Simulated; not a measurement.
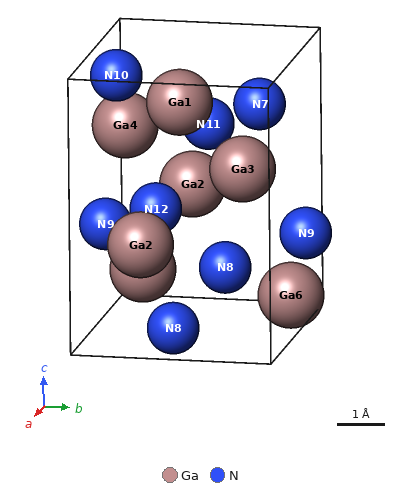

Fig. 1: The structure as given in the input (spheres-only view of the reduced cell, seen slightly off an axis; atoms are numbered from 1 in the order of the input). An atom can appear more than once, as a periodic image.

## GaN: geometry relaxation

GaN (disordered cell, 12 atoms in the cell), computed with DFT PBE, scalar-relativistic, plane waves, PAW, no spin polarisation.

It belongs to a series of runs on one base structure; here: atoms packed at random at 1.08 times the crystal's volume, relaxed further on a centred mesh. Figures and captions count atoms from 1; the log counts them from 0 in places.

Input file
```yaml
crystal:
  lattice:
    - [4.862024314, -1.84141056, 0.9930429959]
    - [-1.9353816423, 7.2774098714, -0.6976508355]
    - [0.8880254711, -0.5060821636, 4.8696480544]
  atoms:
    - { symbol: Ga, position: [0.3979044272, 0.8913742092, 0.8100779813] }
    - { symbol: Ga, position: [0.7433125575, 0.4007498582, 0.9534800154] }
    - { symbol: Ga, position: [0.2299580089, 0.5441802504, 0.3057932557] }
    - { symbol: Ga, position: [0.8704468044, 0.7236514265, 0.4765857744] }
    - { symbol: Ga, position: [0.4189459865, 0.1978026742, 0.4506662697] }
    - { symbol: Ga, position: [0.918156498, 0.049047233, 0.1070604439] }
    - { symbol: "N", position: [0.6125170609, 0.8088466862, 0.4192029113] }
    - { symbol: "N", position: [0.6534343197, 0.1262643635, 0.051174999] }
    - { symbol: "N", position: [0.2862923291, 0.306577871, 0.2360468122] }
    - { symbol: "N", position: [0.1274124004, 0.9585101183, 0.7219206267] }
    - { symbol: "N", position: [0.1089149748, 0.6515812514, 0.0791796811] }
    - { symbol: "N", position: [0.7748456302, 0.4507311192, 0.586829669] }
  symmetry: { detect: false }
basis:
  ecutwfc: 420
kpoints:
  mp_grid: { grid: [4, 3, 4] }
hamiltonian:
  xc: pbe
scf:
  occupations: { method: gaussian, width: 0.1 }
  lower_state_search: "off"
output:
  forces: true
  stress: true
  eigenvalues: true
relax:
  adjacent_minimum: "off"
  f_tol: 0.04
  max_steps: 25
  cell: { stress_tol: 0.3 }
```

Machine: 2 threads of Intel Xeon @ 2.50GHz (Skylake/Cascade Lake), 189 GiB of memory available, shared host.

Launched with:
```bash
dft run input.yaml --threads 2 --pin off --max-ram 5120MiB --backend cpu --events-out ev --progress --plain --runs-dir out
```

Output
```
Engine: dft, x86_64-unknown-linux-gnu
Pseudopotentials: kind: paw
Pseudopotential: Ga, paw, valence charge 13, recommended cutoff 420 eV (normal), Ga.paw
Pseudopotential: N, paw, valence charge 5, recommended cutoff 420 eV (normal), N.paw
Functional definition: PBE
  parameter kappa = 0.804
  parameter beta = 0.06672455060314922
  exchange = pbe_x(kappa = kappa, mu = beta*pi^2/3)
  correlation = pbe_c(beta = beta)
Crystal: 12 atoms, lattice volume = 148.927 Å³
Basis set: ecut = 420 eV, 2935 PW (Γ), exchange–correlation on 72×108×72 points (8 copies of the dense FFT grid, shifted against one another)
Bands: 66, of which v1, the nominal top of the filled ones, is band 54 counted from 1 (53 counted from 0)
Symmetry: 1 space group operations
k-points: 26 of 48 (time reversal used)
Non-local potential: Ga, projectors of the file, l = 0: 2, l = 1: 2, l = 2: 3, l = 3: 1
Non-local potential: N, projectors of the file, l = 0: 2, l = 1: 2, l = 2: 1
PAW form: soft (Blöchl's): semilocal exchange-correlation on the pseudo side does not see the compensation charge
PAW one-centre angular grid: Ga, 590 points (default); XC on 64 Gauss nodes
PAW one-centre angular grid: N, 110 points (default); XC on 64 Gauss nodes
Initial density: superposition of atomic densities (neutral atoms: chi_scale 0, normalization atom), corrected by the library's trained network
Initial wavefunctions: pseudopotential atomic-orbital guess
Functional: x = pbe(κ = 0.804, μ = 0.2195149727645171), c = pbe(β = 0.06672455060314922)
SCF iter   1: F=—  HF=-25005.493248 eV  |F-HF|=—  |Δ(HF+E_count)|=         —  Δρ=1.91e-3  dr2=3.89e-3  ethr=1.77e-3  ⟨swp⟩=5.8  Hψ=6099  notcnv=0  defer=10
preconditioner: auto → Resta (q_TF=auto, 2.586 Å⁻¹)  ε∞=4.9  [insulator: Δε(μ)=1.293 eV  Ē_g=16.074 eV  σ=0.100 eV  W_gap=1.00  n_scr=44 (ndim 8)  ℏωp=31.6 eV  f_vac=0.054  D(μ)=0.00/eV (n_scr^D=0)  ε∞_Penn≈4.9]
SCF iter   2: F=—  HF=-25005.493633 eV  |F-HF|=—  |Δ(HF+E_count)|=   3.84e-4  Δρ=9.32e-4  dr2=7.20e-4  ethr=3.60e-6  ⟨swp⟩=2.0  Hψ=3380  notcnv=0  defer=15
SCF iter   3: F=—  HF=-25005.494069 eV  |F-HF|=—  |Δ(HF+E_count)|=   4.36e-4  Δρ=3.73e-4  dr2=1.95e-4  ethr=6.66e-7  ⟨swp⟩=2.0  Hψ=2258  notcnv=0  defer=15
SCF iter   4: F=—  HF=-25005.494184 eV  |F-HF|=—  |Δ(HF+E_count)|=   1.15e-4  Δρ=1.11e-4  dr2=2.45e-5  ethr=1.81e-7  ⟨swp⟩=2.2  Hψ=2570  notcnv=0  defer=15
SCF iter   5: F=—  HF=-25005.494211 eV  |F-HF|=—  |Δ(HF+E_count)|=   2.61e-5  Δρ=5.21e-5  dr2=6.00e-6  ethr=2.27e-8  ⟨swp⟩=2.0  Hψ=2638  notcnv=0  defer=15
SCF iter   6: F=—  HF=-25005.494217 eV  |F-HF|=—  |Δ(HF+E_count)|=   6.86e-6  Δρ=2.51e-5  dr2=1.09e-6  ethr=5.55e-9  ⟨swp⟩=2.0  Hψ=2931  notcnv=0  defer=15
SCF iter   7: F=—  HF=-25005.494217 eV  |F-HF|=—  |Δ(HF+E_count)|=   1.29e-7  Δρ=1.04e-5  dr2=1.89e-7  ethr=1.01e-9  ⟨swp⟩=2.0  Hψ=2932  notcnv=0  defer=15
SCF iter   8: F=-25005.494218 eV  HF=-25005.494218 eV  |F-HF|=1.08e-8  |Δ(HF+E_count)|=   1.27e-7  Δρ=2.62e-6  dr2=1.54e-8  ethr=9.26e-11  ⟨swp⟩=9.2  Hψ=7236  notcnv=0
SCF 1 converged in 8 iterations: F = -25005.494218 eV  dr2 = 1.54e-8
  greatest PAW one-centre occupation: 0.996 electrons in one spin orbital (limit 2), on the Ga atom at site 1 (counted from 0), in its partial waves of l = 2
relax step   1: F+E_penalty+E_count = -25005.49421763 eV  Δ(F+E_penalty+E_count) = +0.000e0 eV  max|allowed force component| = 1.869e-2 eV/Å  Δτ_max = 0.0000 Å  P = -0.084 GPa  Ω = 148.927 Å³  (8 SCF iters, dr2 threshold 1.00e-7 eV, accepted)
Initial density: handed on by an earlier stage of this run
Initial wavefunctions: pseudopotential atomic-orbital guess (no wavefunctions were taken with the density)
iter 1 solved again at ethr=3.53e-8 eV; its pass at ethr=3.10e-3 eV (dr2=3.81e-5 eV) is discarded
SCF iter   1: F=—  HF=-25005.494218 eV  |F-HF|=—  |Δ(HF+E_count)|=         —  Δρ=2.64e-6  dr2=1.51e-8  ethr=3.53e-8  ⟨swp⟩=3.7  Hψ=10975  notcnv=0
preconditioner: auto → Resta (q_TF=auto, 2.586 Å⁻¹)  ε∞=4.9  [insulator: Δε(μ)=1.306 eV  Ē_g=16.076 eV  σ=0.100 eV  W_gap=1.00  n_scr=44 (ndim 8)  ℏωp=31.6 eV  f_vac=0.056  D(μ)=0.00/eV (n_scr^D=0)  ε∞_Penn≈4.9]
SCF iter   2: F=—  HF=-25005.494218 eV  |F-HF|=—  |Δ(HF+E_count)|=   3.78e-7  Δρ=1.70e-6  dr2=7.51e-9  ethr=1.40e-11  ⟨swp⟩=2.8  Hψ=3234  notcnv=0
SCF iter   3: F=-25005.494218 eV  HF=-25005.494218 eV  |F-HF|=3.27e-10  |Δ(HF+E_count)|=   7.61e-9  Δρ=1.09e-6  dr2=2.67e-9  ethr=4.00e-12  ⟨swp⟩=6.6  Hψ=6587  notcnv=0
SCF 2 converged in 3 iterations: F = -25005.494218 eV  dr2 = 2.67e-9
relax step   2: F+E_penalty+E_count = -25005.49421764 eV  Δ(F+E_penalty+E_count) = -3.482e-9 eV  max|allowed force component| = 1.870e-2 eV/Å  Δτ_max = 0.0000 Å  P = -0.084 GPa  Ω = 148.927 Å³  stress off target by 1.99e-1 GPa  SCF on the basis re-selected at this cell (its energy is not comparable with the rows above)  (3 SCF iters)
```

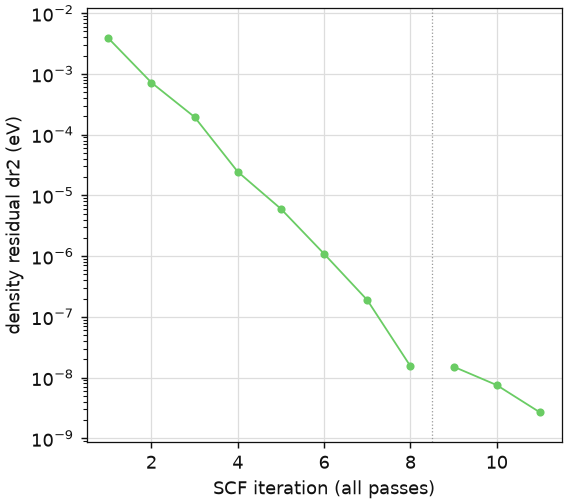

Fig. 2: Convergence of the self-consistent field: density residual dr2 against the SCF iteration. The dotted lines part the SCF passes of the relaxation: geometry steps, rejected trials and re-solves on a re-selected basis. The passes take 8 and 3 iterations.

```
basis re-selected at this cell: Δ(F+E_penalty+E_count) = -3.482e-9 eV, ΔP = +0.000 GPa vs the last step (what re-selecting the basis moved, of the pressure what is left beyond the Pulay correction that the steps carried, after the strain that the cell walked since its last selection, with what the two solves' SCF thresholds leave and, on support functions, any second-order correction that the steps lacked; it is no measure of the basis error at this ecutwfc). This SCF's stress stands 1.99e-1 GPa from its target on what of the cell is left free (relax.cell.stress_tol is 3.00e-1 GPa) and its largest allowed force component is 1.87e-2 eV/Å (relax.f_tol is 4.00e-2 eV/Å): within both
SCF converged after 3 iterations
Free energy (F): -25005.494218 eV
Harris-Foulkes:  -25005.494218 eV  (|F-HF|=3.27e-10)
Internal energy: -25005.494218 eV  (E = F + TS)
E sigma→0 (E₀):  -25005.494218 eV
Fermi energy:    9.220992 eV
--- Per-component energies (eV) ---
  E_band       = -156.022080
  E_kinetic    = 1474.078983
  E_local      = -12632.696970  (includes V_loc(G=0)·N_el)
  E_nonlocal   = 2845.783680
  E_hartree    = 5790.869248
  E_xc         = -769.450192
  E_vxc        = -800.267760  (∫ρ·V_xc dr)
  E_paw        = -12721.846432  (= ΣΔE_a)
  E_vpaw       = -2624.656603  (= ΣTr[D̂ρ^β])
  E_aug_tail   = -0.000019  (compensation charges beyond the density's cutoff)
  E_ewald      = -8992.232515
  E_smearing   = -0.000000  (= −TS)
  E_closure    = -0.000000  (closes the sum)
  Σ components = -25005.494218   (vs F -25005.494218, Δ=0.00e0)
--- Forces (eV/Å), atoms counted from 1 ---
  atom   1  Ga     0.01003227     0.00012799     0.00733097
  atom   2  Ga     0.00900514    -0.00695346     0.01479745
  atom   3  Ga    -0.00574658     0.00622678    -0.00452112
  atom   4  Ga     0.00659907    -0.01496563    -0.00472690
  atom   5  Ga    -0.00125787     0.00673502    -0.00502418
  atom   6  Ga     0.00723431    -0.00371660     0.00920470
  atom   7  N     -0.00532680     0.00732043     0.00069578
  atom   8  N     -0.00408714     0.01869624    -0.00899450
  atom   9  N      0.00192603    -0.01753669     0.00006413
  atom  10  N     -0.00796459    -0.00491523    -0.00190390
  atom  11  N     -0.00178405     0.00282877     0.00244334
  atom  12  N     -0.00862588     0.00614599    -0.00937170
  max |Σ_I F_I| component: 6.39e-6 eV/Å
--- Stress (GPa, compression-positive) ---
       -0.091517       0.073316      -0.073511
        0.073316      -0.110099       0.010370
       -0.073511       0.010370      -0.051810
  P = ⅓ Tr σ = -0.0845 GPa (-0.845 kbar)
--- Band table (eV; the first three rows and the last of 26) ---
  k-point 0: bands = ["-7.2896", "-6.4832", "-6.3316", "-6.2622", "-6.2438", "-6.1960", "-5.1480", "-5.0889", "-5.0568", "-5.0456", "-5.0176", "-4.9771", "-4.9713", "-4.9426", "-4.9296", "-4.9072", "-4.9007", "-4.8866", "-4.8693", "-4.8532", "-4.8404", "-4.8089", "-4.7979", "-4.7777", "-4.7752", "-4.7235", "-4.7166", "-4.6804", "-4.6656", "-4.6407", "-4.5951", "-3.6960", "-3.5754", "-3.1807", "-2.9803", "-2.4008", "2.1735", "2.3680", "2.9995", "3.2147", "3.3967", "4.4646", "4.6085", "5.2266", "5.4084", "5.6049", "5.9231", "6.3939", "6.5445", "7.2266", "7.5110", "8.2977", "8.4889", "8.5680", "9.8740", "12.7713", "13.4450", "14.1538", "14.5476", "14.7540", "15.0523", "15.4664", "15.6232", "15.9455", "16.3949", "16.4504"]
  k-point 1: bands = ["-7.1018", "-6.4933", "-6.3972", "-6.2626", "-6.2323", "-6.2032", "-5.1318", "-5.0846", "-5.0642", "-5.0403", "-5.0189", "-4.9930", "-4.9713", "-4.9428", "-4.9339", "-4.9144", "-4.8906", "-4.8827", "-4.8659", "-4.8436", "-4.8203", "-4.8105", "-4.7869", "-4.7762", "-4.7435", "-4.7195", "-4.7083", "-4.6784", "-4.6649", "-4.6375", "-4.5910", "-3.8167", "-3.5641", "-3.2931", "-3.0795", "-2.5583", "1.8847", "2.4115", "2.6428", "2.9987", "3.7377", "4.3283", "4.9616", "5.3036", "5.7448", "6.3067", "6.3966", "6.5635", "6.8154", "7.0723", "7.4071", "7.6775", "8.1214", "8.2826", "11.2847", "12.9641", "13.4939", "13.6499", "13.9582", "14.5554", "14.6159", "15.4512", "15.6353", "16.1355", "16.6495", "16.7310"]
  k-point 2: bands = ["-6.7916", "-6.5787", "-6.4905", "-6.2698", "-6.2293", "-6.2009", "-5.1236", "-5.0879", "-5.0518", "-5.0334", "-5.0096", "-4.9922", "-4.9692", "-4.9514", "-4.9348", "-4.9246", "-4.8916", "-4.8840", "-4.8675", "-4.8235", "-4.8188", "-4.8042", "-4.7888", "-4.7647", "-4.7316", "-4.7170", "-4.6985", "-4.6713", "-4.6328", "-4.6033", "-4.4983", "-4.2694", "-3.5611", "-3.3124", "-3.0279", "-2.7245", "1.7793", "1.8566", "2.4293", "3.1940", "4.2247", "4.6709", "5.0125", "5.1750", "6.0292", "6.3918", "6.4854", "6.7909", "7.0804", "7.3169", "7.4173", "7.6681", "7.8221", "8.1187", "12.1828", "12.7367", "13.0842", "13.2018", "14.2616", "14.7192", "14.8737", "15.2481", "15.7014", "16.2767", "16.4314", "16.7067"]
  k-point 25: bands = ["-6.8360", "-6.5100", "-6.4004", "-6.3409", "-6.2274", "-6.2029", "-5.1230", "-5.0695", "-5.0523", "-5.0300", "-5.0076", "-4.9850", "-4.9686", "-4.9555", "-4.9412", "-4.9045", "-4.8994", "-4.8737", "-4.8561", "-4.8404", "-4.8285", "-4.8121", "-4.7862", "-4.7599", "-4.7285", "-4.7170", "-4.6920", "-4.6824", "-4.6365", "-4.6215", "-4.5107", "-4.0299", "-3.7328", "-3.3808", "-3.2133", "-2.8699", "1.9932", "2.3311", "2.7519", "3.1419", "3.8353", "4.8461", "5.1381", "5.5426", "5.8629", "6.2241", "6.2872", "6.6061", "6.8039", "7.2249", "7.3458", "7.6593", "7.8306", "8.0981", "12.2686", "12.8757", "13.4046", "13.5674", "13.6805", "14.2152", "14.8071", "15.4606", "15.7292", "16.0833", "16.4500", "16.8235"]
--- Relaxed structure (1 steps of the walk, 1 accepted, 1 SCFs on fresh bases) ---
  F+E_penalty+E_count = -25005.49421764 eV   max|allowed force component| = 1.870e-2 eV/Å   (the final SCF, on the basis selected at the relaxed cell)
  cell:  # Å, volume = 148.9271 Å³
    - [4.862024314, -1.84141056, 0.9930429959]
    - [-1.9353816423, 7.2774098714, -0.6976508355]
    - [0.8880254711, -0.5060821636, 4.8696480544]
  atoms:
    - { symbol: Ga, position: [0.3979044271999999, 0.8913742092, 0.8100779813] }
    - { symbol: Ga, position: [0.7433125574999999, 0.4007498582, 0.9534800153999998] }
    - { symbol: Ga, position: [0.22995800890000004, 0.5441802504, 0.3057932557] }
    - { symbol: Ga, position: [0.8704468043999999, 0.7236514264999999, 0.47658577439999994] }
    - { symbol: Ga, position: [0.4189459864999999, 0.1978026742, 0.4506662697] }
    - { symbol: Ga, position: [0.9181564979999999, 0.04904723300000005, 0.10706044389999994] }
    - { symbol: N, position: [0.6125170608999999, 0.8088466862, 0.4192029113] }
    - { symbol: N, position: [0.6534343196999999, 0.12626436350000003, 0.05117499899999997] }
    - { symbol: N, position: [0.28629232909999996, 0.306577871, 0.23604681219999998] }
    - { symbol: N, position: [0.12741240039999996, 0.9585101182999999, 0.7219206267] }
    - { symbol: N, position: [0.10891497480000005, 0.6515812514, 0.07917968110000001] }
    - { symbol: N, position: [0.7748456302, 0.4507311192, 0.586829669] }
```

Trajectory as extended XYZ (Å, eV, eV/Å), 2 frames, from step=1 to step=2
```
12
Lattice="4.8620 -1.8414 0.9930 -1.9354 7.2774 -0.6977 0.8880 -0.5061 4.8696" Properties=species:S:1:pos:R:3:forces:R:3 step=1 energy=-25005.49422 pressure_GPa=-0.08
Ga    0.9288    5.3442    3.7181    0.0100   0.0001   0.0073
Ga    3.6851    1.0651    5.1017    0.0090  -0.0069   0.0148
Ga    0.3364    3.3820    1.3378   -0.0057   0.0062  -0.0045
Ga    3.2548    3.4223    2.6803    0.0066  -0.0150  -0.0047
Ga    2.0543    0.4400    2.4726   -0.0013   0.0067  -0.0050
Ga    4.4642   -1.3879    1.3989    0.0072  -0.0037   0.0092
N     1.7849    4.5463    2.0853   -0.0053   0.0073   0.0007
N     2.9781   -0.3103    0.8100   -0.0041   0.0187  -0.0090
N     1.0082    1.5845    1.2199    0.0019  -0.0175   0.0001
N    -0.5945    6.3755    2.9733   -0.0080  -0.0049  -0.0019
N    -0.6612    4.5012    0.0392   -0.0018   0.0028   0.0025
N     3.4161    1.5564    3.3127   -0.0086   0.0061  -0.0094
12
Lattice="4.8620 -1.8414 0.9930 -1.9354 7.2774 -0.6977 0.8880 -0.5061 4.8696" Properties=species:S:1:pos:R:3:forces:R:3 step=2 energy=-25005.49422 pressure_GPa=-0.08
Ga    0.9288    5.3442    3.7181    0.0100   0.0001   0.0073
Ga    3.6851    1.0651    5.1017    0.0090  -0.0070   0.0148
Ga    0.3364    3.3820    1.3378   -0.0057   0.0062  -0.0045
Ga    3.2548    3.4223    2.6803    0.0066  -0.0150  -0.0047
Ga    2.0543    0.4400    2.4726   -0.0013   0.0067  -0.0050
Ga    4.4642   -1.3879    1.3989    0.0072  -0.0037   0.0092
N     1.7849    4.5463    2.0853   -0.0053   0.0073   0.0007
N     2.9781   -0.3103    0.8100   -0.0041   0.0187  -0.0090
N     1.0082    1.5845    1.2199    0.0019  -0.0175   0.0001
N    -0.5945    6.3755    2.9733   -0.0080  -0.0049  -0.0019
N    -0.6612    4.5012    0.0392   -0.0018   0.0028   0.0024
N     3.4161    1.5564    3.3127   -0.0086   0.0061  -0.0094
```

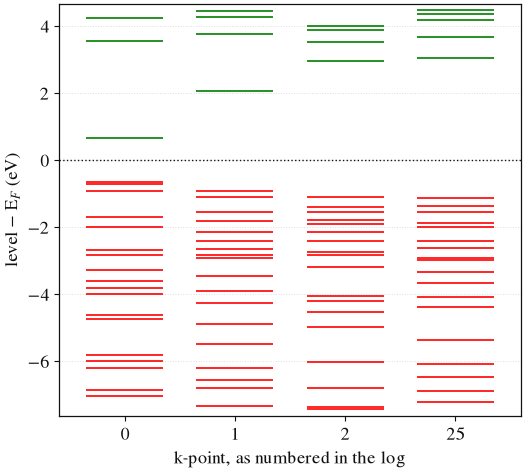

Fig. 3: Kohn–Sham levels near the Fermi level (dotted) at the few k-points that the log prints; levels within 0.02 eV of each other stand side by side. Among these points the highest filled and lowest empty levels are 1.31 eV apart, which is the gap on the mesh.

Results in brief

- outcome: converged
- electrons treated: 108
- free energy: −25005.4942 eV
- Fermi energy: 9.221 eV
- gap on the k-point mesh: 1.31 eV
- pressure: −0.08 GPa
- final volume: 148.93 Å³
- largest force (length of the vector) at the end: 0.021 eV/Å
- wall time: 41 s (CPU time 79 s)
- peak memory: 0.55 GiB
